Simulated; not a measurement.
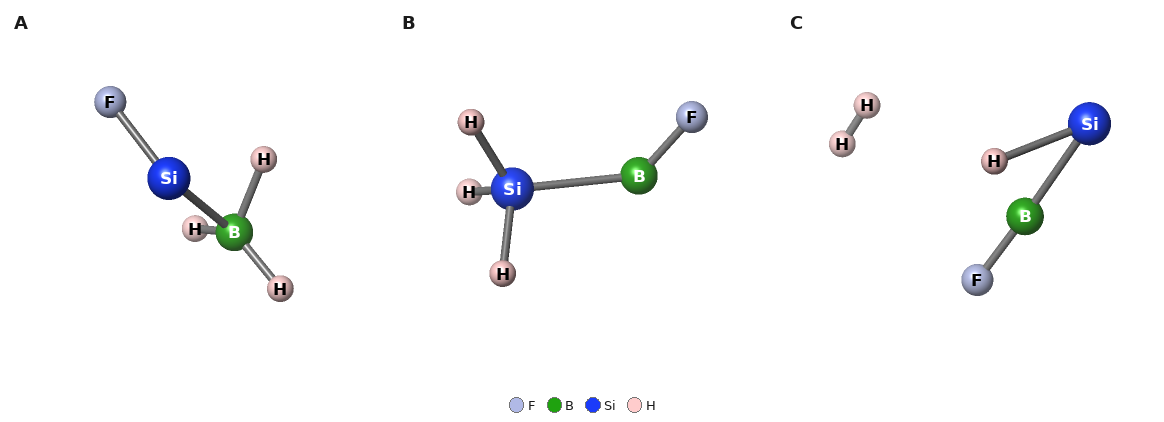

3 stationary structures of one formula. Charge 0, doublet. Geometries: PBE0-D4/def2-TZVP. Electronic energies: ωB97M-V/def2-TZVPP, without zero-point energy. No frequency run is at hand to confirm each as a minimum.

Question: Which structure is the most stable?

Answer: A is lowest (C1); B lies 13.8 kcal/mol above it (Cs), C lies 35.7 kcal/mol above it (C1).

Run times: 3 timed runs behind this (wB97M-V/def2-TZVPP; inputs of 6 atoms) needed 9 to 11 s of wall time each, on 2 threads of Arm Neoverse V1. The hosts were shared, and the program was a development build.
